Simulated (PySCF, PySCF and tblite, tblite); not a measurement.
**2‐ethylphenol (C8H10O): conformers and averaged spectra**

Which conformers does 2‐ethylphenol (C8H10O) (`CCc1ccccc1O`) populate, and what do their averaged NMR parameters look like?

Computed with tblite 0.8.0 (tight binding) and PySCF 2.14.0 (DFT, with response routines of our own); each step states its level. Atoms count from 0 throughout.

## (1) The starting structure

19 atoms, charge 0, multiplicity 1; geometry from: MMFF94s geometry.

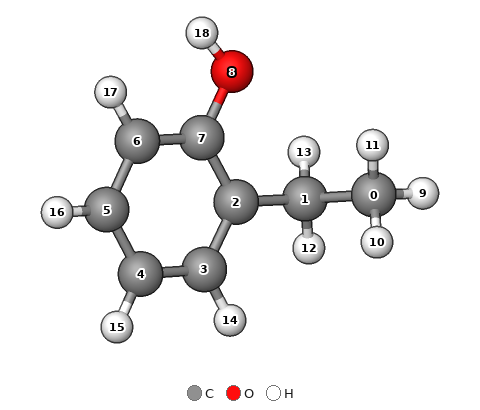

The starting geometry (carbon grey, oxygen red, hydrogen white), atoms numbered.

## (2) GFN2-xTB relaxation, conformer 1

What the job is given:

```
{"job": {"xc": "GFN2-xTB", "basis": "xTB", "kind": "relax"}, "charge": 0, "multiplicity": 1}
C      2.496300    -0.282100     0.554700
C      1.572100    -0.550100    -0.641300
C      0.138800    -0.283800    -0.303700
C     -0.696300    -1.317200     0.128100
C     -2.035100    -1.089600     0.463600
C     -2.567400     0.195600     0.338000
C     -1.752600     1.249700    -0.095900
C     -0.410400     1.008900    -0.405700
O      0.389000     2.026700    -0.826900
H      3.523500    -0.498200     0.297100
H      2.214400    -0.903900     1.413500
H      2.426500     0.765200     0.870900
H      1.687700    -1.598300    -0.934700
H      1.893900     0.047200    -1.495300
H     -0.300100    -2.323100     0.238600
H     -2.665500    -1.905400     0.809000
H     -3.603100     0.382000     0.593400
H     -2.180300     2.236100    -0.173600
H     -0.141100     2.849600    -0.837300
```

On the command line:

```
$ OMP_NUM_THREADS=1 python ens_run.py task.json out
```

The driver reads the study from task.json and runs its stages one after another.

Output:

```text
step      E/eV     max force
  0    -715.28463    1.101
  1    -715.31568    0.374
  2    -715.32427    0.251
  3    -715.33159    0.180
  4    -715.33332    0.142
  5    -715.33528    0.087
  6    -715.33626    0.090
  7    -715.33753    0.084
  8    -715.33817    0.062
  9    -715.33863    0.057
 10    -715.33905    0.057
 11    -715.33952    0.046
 12    -715.33991    0.041
 13    -715.34021    0.035
 14    -715.34021    0.035
 15    -715.34033    0.027
 16    -715.34067    0.027
 17    -715.34074    0.024
 18    -715.34093    0.028
 19    -715.34105    0.027
 20    -715.34114    0.033
 21    -715.34126    0.032
 22    -715.34137    0.029
 23    -715.34146    0.021
 24    -715.34154    0.025
 25    -715.34162    0.026
 26    -715.34171    0.025
 27    -715.34180    0.023
 28    -715.34188    0.019
 29    -715.34193    0.015
 30    -715.34196    0.013
 31    -715.34198    0.010
 32    -715.34201    0.012
 33    -715.34203    0.014
 34    -715.34206    0.014
 35    -715.34210    0.013
 36    -715.34214    0.014
 37    -715.34219    0.017
 38    -715.34225    0.020
 39    -715.34231    0.018
 40    -715.34236    0.017
 41    -715.34239    0.015
 42    -715.34242    0.014
 43    -715.34245    0.014
 44    -715.34247    0.009
 45    -715.34249    0.007
 46    -715.34249    0.005
 47    -715.34250    0.005
 48    -715.34250    0.004
```

Relaxing gained 0.058 eV and moved the atoms by 0.04 Å on average (rms).

**GFN2-xTB relaxation, conformer 2**

What the job is given:

```
{"job": {"xc": "GFN2-xTB", "basis": "xTB", "kind": "relax"}, "charge": 0, "multiplicity": 1}
C     -2.359900    -0.601600     0.543800
C     -1.480500    -0.536200    -0.695600
C     -0.049500    -0.159500    -0.336300
C      0.896900    -1.167400    -0.193600
C      2.221500    -0.877000     0.148200
C      2.607700     0.447900     0.318300
C      1.677300     1.473400     0.175000
C      0.359900     1.173700    -0.139800
O     -0.483200     2.236400    -0.249800
H     -2.427400     0.370500     1.053200
H     -1.998900    -1.333200     1.267100
H     -3.388400    -0.892900     0.262200
H     -1.890700     0.161200    -1.412500
H     -1.479700    -1.520300    -1.184700
H      0.611600    -2.208500    -0.316700
H      2.946000    -1.675000     0.266100
H      3.643200     0.689500     0.577000
H      1.973900     2.499600     0.322200
H     -1.389600     1.928800    -0.411700
```

Output:

```text
step      E/eV     max force
  0    -715.27238    0.863
  1    -715.30272    0.263
  2    -715.30876    0.176
  3    -715.31285    0.131
  4    -715.31461    0.096
  5    -715.31592    0.073
  6    -715.31687    0.073
  7    -715.31781    0.067
  8    -715.31850    0.056
  9    -715.31894    0.046
 10    -715.31928    0.052
 11    -715.31963    0.054
 12    -715.31996    0.036
 13    -715.31996    0.036
 14    -715.32010    0.027
 15    -715.32026    0.025
 16    -715.32033    0.027
 17    -715.32050    0.028
 18    -715.32061    0.023
 19    -715.32072    0.026
 20    -715.32081    0.031
 21    -715.32092    0.027
 22    -715.32102    0.024
 23    -715.32112    0.021
 24    -715.32122    0.024
 25    -715.32133    0.029
 26    -715.32143    0.025
 27    -715.32150    0.019
 28    -715.32156    0.019
 29    -715.32161    0.016
 30    -715.32167    0.019
 31    -715.32173    0.020
 32    -715.32179    0.020
 33    -715.32186    0.022
 34    -715.32195    0.025
 35    -715.32207    0.028
 36    -715.32219    0.024
 37    -715.32227    0.022
 38    -715.32234    0.022
 39    -715.32241    0.022
 40    -715.32249    0.022
 41    -715.32254    0.014
 42    -715.32257    0.011
 43    -715.32259    0.010
 44    -715.32260    0.009
 45    -715.32262    0.007
 46    -715.32263    0.007
 47    -715.32263    0.006
 48    -715.32264    0.007
 49    -715.32265    0.005
 50    -715.32265    0.004
```

Relaxing gained 0.050 eV and moved the atoms by 0.05 Å on average (rms).

## (3) GFN2-xTB relaxation, conformer 3

What the job is given:

```
{"job": {"xc": "GFN2-xTB", "basis": "xTB", "kind": "relax"}, "charge": 0, "multiplicity": 1}
C      2.579900    -0.851600     0.393000
C      1.658200     0.372000     0.247000
C      0.199100     0.101600     0.031400
C     -0.354000    -1.177600    -0.068300
C     -1.723400    -1.377000    -0.264700
C     -2.576300    -0.279800    -0.403000
C     -2.053200     1.014300    -0.320400
C     -0.680300     1.198400    -0.100300
O     -0.170200     2.457400    -0.020700
H      2.274700    -1.472200     1.250500
H      3.602700    -0.529200     0.553100
H      2.547000    -1.469200    -0.508600
H      2.031800     0.973300    -0.569300
H      1.770400     0.966200     1.167400
H      0.271900    -2.057800     0.037000
H     -2.126400    -2.382400    -0.324900
H     -3.633400    -0.428100    -0.562100
H     -2.726900     1.851900    -0.418200
H     -0.901300     3.099000    -0.126300
```

Output:

```text
step      E/eV     max force
  0    -715.24009    1.019
  1    -715.27735    0.389
  2    -715.28524    0.254
  3    -715.29204    0.135
  4    -715.29448    0.113
  5    -715.29702    0.102
  6    -715.29873    0.099
  7    -715.30091    0.123
  8    -715.30248    0.084
  9    -715.30338    0.074
 10    -715.30400    0.057
 11    -715.30464    0.054
 12    -715.30518    0.055
 13    -715.30554    0.039
 14    -715.30554    0.039
 15    -715.30568    0.034
 16    -715.30599    0.023
 17    -715.30606    0.023
 18    -715.30617    0.018
 19    -715.30623    0.017
 20    -715.30628    0.020
 21    -715.30631    0.016
 22    -715.30634    0.010
 23    -715.30636    0.009
 24    -715.30637    0.008
 25    -715.30638    0.009
 26    -715.30639    0.010
 27    -715.30640    0.008
 28    -715.30641    0.007
 29    -715.30642    0.003
```

The energy fell by 0.066 eV, and the atoms moved 0.03 Å (root mean square).

GFN2-xTB relaxation, conformer 4:

What the job is given:

```
{"job": {"xc": "GFN2-xTB", "basis": "xTB", "kind": "relax"}, "charge": 0, "multiplicity": 1}
C      2.566000    -0.654500    -0.316100
C      1.562800     0.509100    -0.235600
C      0.113900     0.156600    -0.043100
C     -0.343200    -1.162300     0.027900
C     -1.699700    -1.473000     0.209700
C     -2.642300    -0.449300     0.286200
C     -2.218200     0.878700     0.205600
C     -0.859600     1.177900     0.048300
O     -0.558500     2.502600    -0.020900
H      2.540600    -1.260700     0.599800
H      3.570800    -0.266600    -0.444900
H      2.334200    -1.303200    -1.168200
H      1.662600     1.099100    -1.133400
H      1.878100     1.137300     0.613300
H      0.349600    -1.994200    -0.023900
H     -2.021900    -2.507100     0.276000
H     -3.689500    -0.677200     0.420800
H     -2.946400     1.675600     0.276000
H      0.391100     2.620400    -0.130600
```

Output:

```text
step      E/eV     max force
  0    -715.19779    0.974
  1    -715.23441    0.369
  2    -715.24320    0.228
  3    -715.24848    0.127
  4    -715.25037    0.098
  5    -715.25280    0.091
  6    -715.25451    0.106
  7    -715.25649    0.095
  8    -715.25789    0.063
  9    -715.25873    0.056
 10    -715.25922    0.056
 11    -715.25965    0.052
 12    -715.26005    0.048
 13    -715.26041    0.047
 14    -715.26067    0.041
 15    -715.26086    0.026
 16    -715.26086    0.026
 17    -715.26093    0.020
 18    -715.26104    0.014
 19    -715.26106    0.013
 20    -715.26110    0.012
 21    -715.26112    0.012
 22    -715.26114    0.010
 23    -715.26117    0.009
 24    -715.26118    0.010
 25    -715.26120    0.010
 26    -715.26121    0.008
 27    -715.26122    0.009
 28    -715.26123    0.009
 29    -715.26124    0.010
 30    -715.26126    0.010
 31    -715.26127    0.008
 32    -715.26128    0.006
 33    -715.26128    0.005
 34    -715.26129    0.007
 35    -715.26129    0.005
 36    -715.26129    0.003
```

Relaxing gained 0.063 eV and moved the atoms by 0.03 Å on average (rms).

## (4) Shieldings, conformer 1: mPW1PW91/pcSseg-1 in dichloromethane

What the job is given:

```
{"job": {"xc": "mPW1PW91", "basis": "pcSseg-1", "solvent": "dichloromethane", "kind": "nmr", "pop": true}, "charge": 0, "multiplicity": 1}
C      2.456795    -0.265116     0.563426
C      1.566256    -0.554356    -0.646051
C      0.123596    -0.303921    -0.313437
C     -0.704597    -1.323195     0.127367
C     -2.026628    -1.087014     0.465004
C     -2.540370     0.192223     0.362215
C     -1.731523     1.226028    -0.075031
C     -0.405252     0.987370    -0.408453
O      0.410058     1.993817    -0.839512
H      3.499559    -0.458641     0.322485
H      2.170013    -0.893220     1.404395
H      2.356267     0.776094     0.858842
H      1.695773    -1.593639    -0.954313
H      1.863222     0.096061    -1.470108
H     -0.302323    -2.323190     0.203765
H     -2.651977    -1.898768     0.804627
H     -3.569948     0.390808     0.620000
H     -2.129173     2.229908    -0.159104
H     -0.089552     2.818001    -0.873580
```

Output:

```text
coarse grid: 15976 points
cycle   1  E = -385.8203312630  dE =  1.493e+00  |g| = 6.356e-01  |ddm| = 4.192e+00
cycle   2  E = -385.7895649274  dE =  3.077e-02  |g| = 7.808e-01  |ddm| = 1.245e+00
cycle   3  E = -385.9040722918  dE = -1.145e-01  |g| = 9.870e-02  |ddm| = 6.953e-01
cycle   4  E = -385.9059581503  dE = -1.886e-03  |g| = 3.079e-02  |ddm| = 1.057e-01
cycle   5  E = -385.9061732723  dE = -2.151e-04  |g| = 6.733e-03  |ddm| = 3.349e-02
cycle   6  E = -385.9061821666  dE = -8.894e-06  |g| = 2.751e-03  |ddm| = 7.410e-03
final grid: 154592 points
cycle   7  E = -385.9724727038  dE = -4.261e-05  |g| = 7.576e-03  |ddm| = 4.859e-02
cycle   8  E = -385.9724629260  dE =  9.778e-06  |g| = 1.030e-02  |ddm| = 1.541e-02
cycle   9  E = -385.9724861023  dE = -2.318e-05  |g| = 1.027e-03  |ddm| = 8.906e-03
cycle  10  E = -385.9724863075  dE = -2.052e-07  |g| = 1.615e-04  |ddm| = 8.765e-04
cycle  11  E = -385.9724863121  dE = -4.541e-09  |g| = 6.944e-05  |ddm| = 1.860e-04
cycle  12  E = -385.9724863132  dE = -1.101e-09  |g| = 1.713e-05  |ddm| = 7.390e-05
cycle  13  E = -385.9724863132  dE = -6.332e-11  |g| = 3.866e-06  |ddm| = 1.746e-05
converged SCF energy = -385.9724863132

GIAO shielding tensors (ppm)
atom      isotropic    diamagn.    paramagn.     s11        s22        s33       span
  0 C      167.379     246.549     -79.170    153.127    163.227    185.783     32.656
  1 C      158.008     244.305     -86.297    145.558    157.632    170.833     25.275
  2 C       49.510     261.560    -212.050    -22.289      3.081    167.737    190.026
  3 C       50.403     250.194    -199.791    -53.351     42.618    161.943    215.293
  4 C       60.689     254.180    -193.491    -45.433     49.677    177.824    223.257
  5 C       53.382     254.592    -201.209    -54.396     39.814    174.730    229.126
  6 C       66.907     257.205    -190.298    -19.000     60.477    159.244    178.244
  7 C       25.091     251.266    -226.175    -63.518     19.217    119.574    183.092
  8 O      217.792     392.236    -174.444    170.191    231.993    251.192     81.000
  9 H       30.440      27.585       2.855     26.376     26.711     38.234     11.859
 10 H       30.802      29.968       0.834     26.286     29.962     36.158      9.872
 11 H       30.470      30.169       0.301     25.143     30.906     35.360     10.217
 12 H       29.308      30.583      -1.275     24.525     28.178     35.222     10.696
 13 H       28.643      30.499      -1.856     24.413     28.491     33.023      8.610
 14 H       24.154      32.954      -8.800     20.421     23.381     28.660      8.239
 15 H       24.508      30.589      -6.081     21.105     25.584     26.835      5.731
 16 H       24.242      29.953      -5.711     20.815     25.312     26.598      5.784
 17 H       24.655      31.592      -6.937     20.750     25.128     28.088      7.338
 18 H       26.505      31.638      -5.133     18.150     24.589     36.776     18.626
```

Run time: 47 s. Hardware: 1 thread of Arm Neoverse V1, shared host; peak memory 1.2 GiB.

Key values: HOMO -6.50 eV, LUMO -0.16 eV; dipole 1.40 D.

The fields below are evaluated on a grid from the run's orbitals.

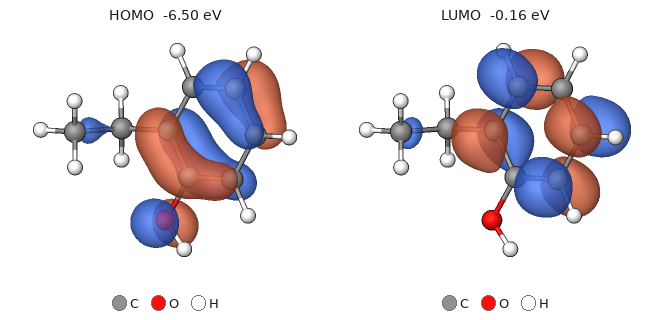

Frontier orbitals at mPW1PW91/pcSseg-1; each surface holds 70 % of the orbital's density, blue and red mark the sign.

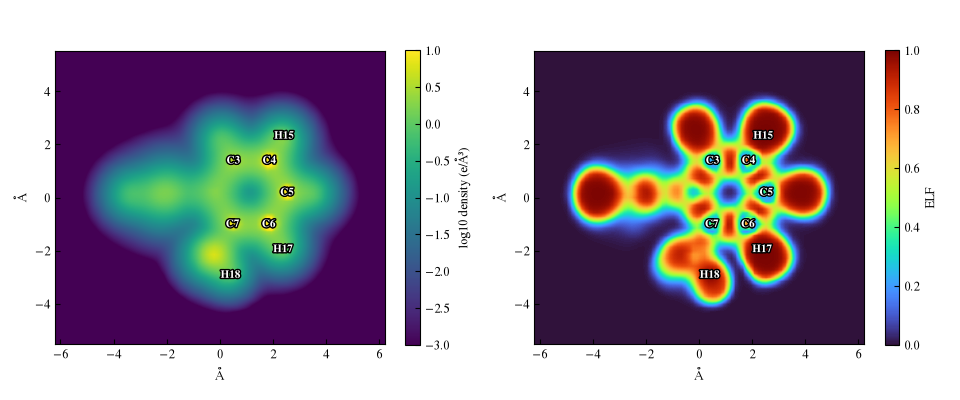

Density (left) and ELF (right) in a plane through or near 8 of the atoms.

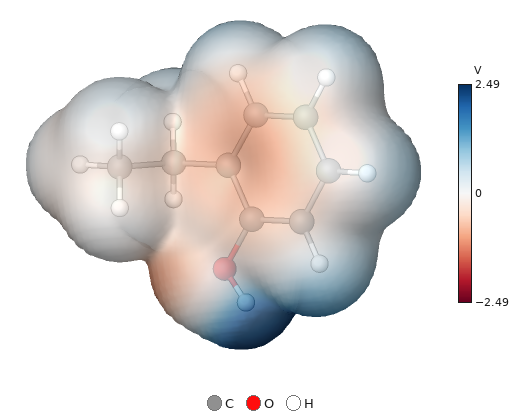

Electrostatic potential on the surface of density 0.002 e/bohr³; red is low, blue high. It runs from -1.10 V near O8 to 2.49 V near H18.

## (5) Single-point energy, conformer 1: B3LYP/def2-SVP in dichloromethane

The job, as its differences from that of step 4:

```diff
@@ -1,2 +1,2 @@
-{"job": {"xc": "mPW1PW91", "basis": "pcSseg-1", "solvent": "dichloromethane", "kind": "nmr", "pop": true}, "charge": 0, "multiplicity": 1}
+{"job": {"xc": "B3LYP", "basis": "def2-SVP", "solvent": "dichloromethane", "kind": "sp"}, "charge": 0, "multiplicity": 1}
 C      2.456795    -0.265116     0.563426
```

Output:

```text
coarse grid: 15976 points
cycle   1  E = -385.6457650763  dE =  1.352e+00  |g| = 6.748e-01  |ddm| = 5.494e+00
cycle   2  E = -385.5882406446  dE =  5.752e-02  |g| = 8.848e-01  |ddm| = 1.629e+00
cycle   3  E = -385.7443771588  dE = -1.561e-01  |g| = 1.151e-01  |ddm| = 8.994e-01
cycle   4  E = -385.7471795562  dE = -2.802e-03  |g| = 3.234e-02  |ddm| = 1.453e-01
cycle   5  E = -385.7474190009  dE = -2.394e-04  |g| = 8.530e-03  |ddm| = 4.164e-02
cycle   6  E = -385.7474347857  dE = -1.578e-05  |g| = 3.003e-03  |ddm| = 1.151e-02
cycle   7  E = -385.7474369564  dE = -2.171e-06  |g| = 3.231e-04  |ddm| = 3.438e-03
final grid: 154592 points
cycle   8  E = -385.8284601659  dE = -5.192e-05  |g| = 5.785e-03  |ddm| = 5.838e-02
cycle   9  E = -385.8284575107  dE =  2.655e-06  |g| = 6.710e-03  |ddm| = 1.457e-02
cycle  10  E = -385.8284692887  dE = -1.178e-05  |g| = 9.542e-04  |ddm| = 7.913e-03
cycle  11  E = -385.8284694708  dE = -1.821e-07  |g| = 1.501e-04  |ddm| = 1.025e-03
cycle  12  E = -385.8284694748  dE = -3.961e-09  |g| = 6.118e-05  |ddm| = 2.106e-04
cycle  13  E = -385.8284694757  dE = -9.488e-10  |g| = 1.488e-05  |ddm| = 8.065e-05
converged SCF energy = -385.8284694757
```

Wall time 13 s (1 thread of Arm Neoverse V1, shared host); peak memory 0.81 GiB.

In short: HOMO -6.08 eV, LUMO -0.11 eV; dipole 1.50 D.

## (6) Shieldings, conformer 2: mPW1PW91/pcSseg-1 in dichloromethane

What the job is given:

```
{"job": {"xc": "mPW1PW91", "basis": "pcSseg-1", "solvent": "dichloromethane", "kind": "nmr", "pop": false}, "charge": 0, "multiplicity": 1}
C     -2.346616    -0.570583     0.558418
C     -1.465996    -0.534099    -0.694308
C     -0.043039    -0.173907    -0.351232
C      0.911953    -1.169909    -0.200827
C      2.218617    -0.873883     0.140514
C      2.591574     0.444566     0.338627
C      1.659157     1.452626     0.198239
C      0.343618     1.152613    -0.139362
O     -0.522817     2.198833    -0.250160
H     -2.339529     0.387343     1.075177
H     -1.976608    -1.325055     1.248849
H     -3.373968    -0.815036     0.296438
H     -1.882926     0.171380    -1.421696
H     -1.477614    -1.519064    -1.164633
H      0.619917    -2.198822    -0.357480
H      2.941610    -1.667981     0.250116
H      3.609064     0.689566     0.603737
H      1.922626     2.487691     0.349212
H     -1.398826     1.872972    -0.487092
```

Output:

```text
coarse grid: 15976 points
cycle   1  E = -385.8204108343  dE =  1.494e+00  |g| = 6.347e-01  |ddm| = 4.190e+00
cycle   2  E = -385.7896667783  dE =  3.074e-02  |g| = 7.808e-01  |ddm| = 1.267e+00
cycle   3  E = -385.9030342800  dE = -1.134e-01  |g| = 1.019e-01  |ddm| = 7.347e-01
cycle   4  E = -385.9050886766  dE = -2.054e-03  |g| = 3.168e-02  |ddm| = 1.190e-01
cycle   5  E = -385.9053173439  dE = -2.287e-04  |g| = 8.448e-03  |ddm| = 3.797e-02
cycle   6  E = -385.9053321155  dE = -1.477e-05  |g| = 3.326e-03  |ddm| = 9.668e-03
cycle   7  E = -385.9053348089  dE = -2.693e-06  |g| = 6.207e-04  |ddm| = 3.152e-03
final grid: 154592 points
cycle   8  E = -385.9716154446  dE = -4.689e-05  |g| = 7.298e-03  |ddm| = 4.720e-02
cycle   9  E = -385.9716082659  dE =  7.179e-06  |g| = 9.603e-03  |ddm| = 1.494e-02
cycle  10  E = -385.9716277329  dE = -1.947e-05  |g| = 1.166e-03  |ddm| = 8.775e-03
cycle  11  E = -385.9716279952  dE = -2.623e-07  |g| = 1.364e-04  |ddm| = 1.048e-03
cycle  12  E = -385.9716279985  dE = -3.319e-09  |g| = 6.085e-05  |ddm| = 1.780e-04
cycle  13  E = -385.9716279994  dE = -8.793e-10  |g| = 2.041e-05  |ddm| = 7.531e-05
converged SCF energy = -385.9716279994

GIAO shielding tensors (ppm)
atom      isotropic    diamagn.    paramagn.     s11        s22        s33       span
  0 C      168.160     247.562     -79.402    154.504    164.329    185.646     31.142
  1 C      158.257     246.494     -88.237    145.911    157.329    171.532     25.621
  2 C       52.553     265.048    -212.495    -20.151     11.923    165.888    186.039
  3 C       50.086     251.132    -201.046    -53.513     44.043    159.728    213.240
  4 C       60.888     254.172    -193.284    -44.844     49.802    177.705    222.549
  5 C       52.631     254.021    -201.391    -55.521     38.049    175.364    230.884
  6 C       66.152     253.456    -187.304    -21.429     52.629    167.255    188.684
  7 C       24.762     251.204    -226.442    -63.854     19.558    118.583    182.436
  8 O      224.643     392.166    -167.522    170.357    227.339    276.234    105.877
  9 H       30.623      30.952      -0.329     25.266     31.111     35.491     10.224
 10 H       30.675      30.404       0.271     26.137     29.687     36.201     10.064
 11 H       30.390      28.146       2.244     26.303     26.626     38.240     11.937
 12 H       28.969      31.741      -2.773     25.182     28.164     33.560      8.378
 13 H       29.038      31.363      -2.325     24.117     28.041     34.954     10.836
 14 H       24.155      33.317      -9.162     20.279     23.433     28.753      8.475
 15 H       24.512      30.632      -6.119     21.086     25.556     26.896      5.811
 16 H       24.141      29.731      -5.590     20.755     25.186     26.483      5.728
 17 H       24.491      30.442      -5.951     20.666     24.769     28.039      7.373
 18 H       26.294      34.516      -8.222     16.546     27.013     35.324     18.778
```

It took 31 s on 1 thread of Arm Neoverse V1, shared host; peak memory 1.1 GiB.

Key values: HOMO -6.53 eV, LUMO -0.17 eV; dipole 2.33 D.

## (7) Single-point energy, conformer 2: B3LYP/def2-SVP in dichloromethane

The job, as its differences from that of step 6:

```diff
@@ -1,2 +1,2 @@
-{"job": {"xc": "mPW1PW91", "basis": "pcSseg-1", "solvent": "dichloromethane", "kind": "nmr", "pop": false}, "charge": 0, "multiplicity": 1}
+{"job": {"xc": "B3LYP", "basis": "def2-SVP", "solvent": "dichloromethane", "kind": "sp"}, "charge": 0, "multiplicity": 1}
 C     -2.346616    -0.570583     0.558418
```

Output:

```text
coarse grid: 15976 points
cycle   1  E = -385.6453304094  dE =  1.351e+00  |g| = 6.751e-01  |ddm| = 5.453e+00
cycle   2  E = -385.5886396342  dE =  5.669e-02  |g| = 8.840e-01  |ddm| = 1.624e+00
cycle   3  E = -385.7429692222  dE = -1.543e-01  |g| = 1.182e-01  |ddm| = 9.232e-01
cycle   4  E = -385.7459682236  dE = -2.999e-03  |g| = 3.334e-02  |ddm| = 1.583e-01
cycle   5  E = -385.7462213341  dE = -2.531e-04  |g| = 1.037e-02  |ddm| = 4.841e-02
cycle   6  E = -385.7462456414  dE = -2.431e-05  |g| = 3.616e-03  |ddm| = 1.462e-02
cycle   7  E = -385.7462488696  dE = -3.228e-06  |g| = 8.316e-04  |ddm| = 4.405e-03
final grid: 154592 points
cycle   8  E = -385.8272684113  dE = -5.498e-05  |g| = 6.255e-03  |ddm| = 5.929e-02
cycle   9  E = -385.8272634855  dE =  4.926e-06  |g| = 7.792e-03  |ddm| = 1.487e-02
cycle  10  E = -385.8272787398  dE = -1.525e-05  |g| = 1.138e-03  |ddm| = 8.480e-03
cycle  11  E = -385.8272790089  dE = -2.691e-07  |g| = 1.523e-04  |ddm| = 1.261e-03
cycle  12  E = -385.8272790131  dE = -4.120e-09  |g| = 7.116e-05  |ddm| = 2.399e-04
cycle  13  E = -385.8272790144  dE = -1.318e-09  |g| = 1.980e-05  |ddm| = 9.483e-05
cycle  14  E = -385.8272790145  dE = -9.015e-11  |g| = 7.330e-06  |ddm| = 2.777e-05
converged SCF energy = -385.8272790145
```

Run time: 13 s. Hardware: 1 thread of Arm Neoverse V1, shared host; peak memory 0.79 GiB.

This run: HOMO -6.10 eV, LUMO -0.13 eV; dipole 2.23 D.

[end of part 1 of 3]
